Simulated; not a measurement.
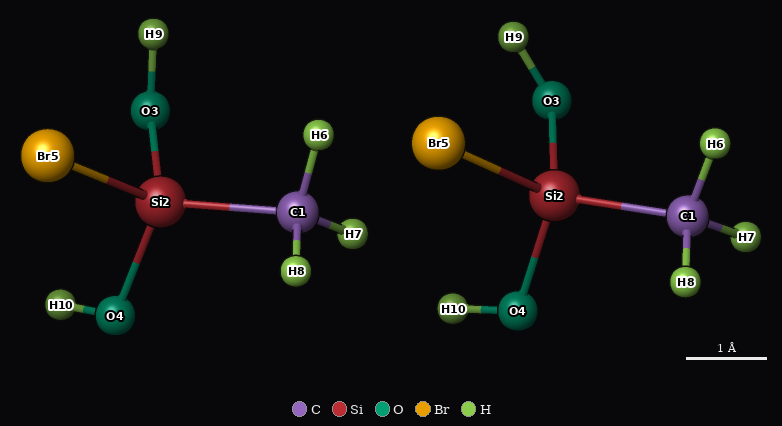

Two geometries of CH₅BrO₂Si (coarse preliminary run), drawn at one scale. One is the start of a relaxation, the other its converged end. The picture is a ball-and-stick view, seen at a tilt.

These are results of RKS PBE-D4/def2-SVP, not measurements. Settings: force threshold 0.03 eV/Å; at most 200 steps.

> Which geometry has the lower energy?

The right one is the relaxed one. The start comes from a force field. The atom that moves furthest after the best rigid fit is H9 (0.40 Å). By element the largest moves are H 0.40 Å, O 0.19 Å, Br 0.16 Å, Si 0.10 Å, C 0.07 Å. Some distances before and after: C1–H7 1.045 → 1.109 Å, Si2–Br5 2.205 → 2.268 Å, O4–H10 0.913 → 0.974 Å, Si2–O3 1.631 → 1.674 Å. Bond angles that change, for instance: C1–Si2–O4 113.9° → 107.0°, Si2–O3–H9 119.4° → 114.3°, O3–Si2–O4 105.5° → 109.7°. Among other motions, groups turn about Si2–O3 by about 35°. After 8 accepted moves (9 points after the start) the energy has fallen by 35.4 kJ/mol. The largest force component goes from 3.2 to 0.026 eV/Å. The line search rejected the trial step at point 6 of the run, counted from 0. The run took roughly 30 core-seconds on a shared host.

Hardware used: 2 threads of AMD EPYC 7R13. The machine was shared, and the program was a development build.
